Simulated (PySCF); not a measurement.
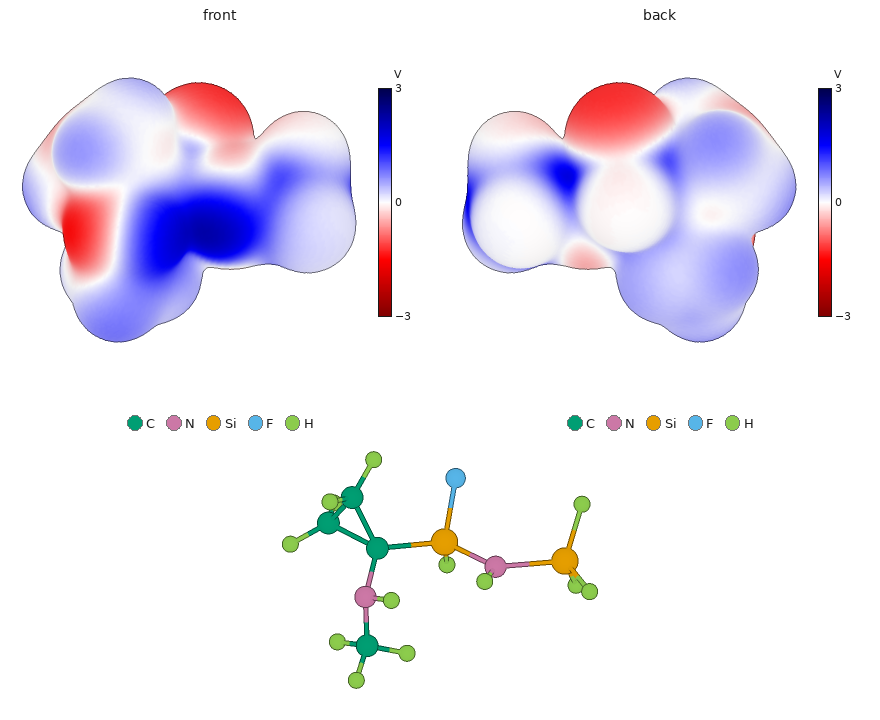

C$_{4}$H$_{13}$FN$_{2}$Si$_{2}$. The molecular electrostatic potential painted on the density surface at 0.002 e/bohr³, seen from the front and from behind; the colour scale runs from red (negative) to blue (positive). The bare structure is drawn below in the same view.

Geometry: GFN2-xTB.

Method: PBE0/pcSseg-1, SCF density, gas phase, non-relativistic (PySCF 2.14.0).

The calculation's input:

```
{"job": {"kind": "nmr", "xc": "PBE0", "basis": "pcSseg-1"}, "charge": 0, "multiplicity": 1}
C     -1.904684    -1.361076    -0.690539
N     -1.732837    -0.430299     0.403945
C     -0.884199     0.691431     0.072328
Si     0.890134     0.384326    -0.500462
F      1.728885     1.750333    -0.273499
N      1.596049    -0.856528     0.457429
Si     3.268319    -1.326832     0.478692
C     -1.622783     1.851127    -0.546497
C     -1.170621     1.937791     0.871878
H     -2.581678    -2.154504    -0.377104
H     -0.961226    -1.810833    -1.035219
H     -2.353538    -0.827308    -1.527577
H     -1.364817    -0.916368     1.216832
H      1.074655     0.134935    -1.923214
H      1.017771    -1.267521     1.170168
H      4.115022    -0.233627     0.954770
H      3.312025    -2.467963     1.394871
H      3.629666    -1.697264    -0.889283
H     -1.115887     2.447686    -1.289442
H     -2.678750     1.719771    -0.726214
H     -1.922765     1.858235     1.642230
H     -0.349151     2.593873     1.115058
```

Run with:

```sh
OMP_NUM_THREADS=1 python probes_run.py task.json out
```

Describe the electrostatic potential map.

The most negative region (about −1.3 V) lies over N2, the most positive (about +2.1 V) over H13 and H15. N2 is a likely acceptor of a hydrogen bond.

Time and hardware: the PBE0/pcSseg-1 NMR shielding run behind this (22 atoms in its input) took 1.7 min of wall time on one thread of Arm Neoverse N1, with a peak memory of 1.1 GiB. The host was shared, so the time is rough.
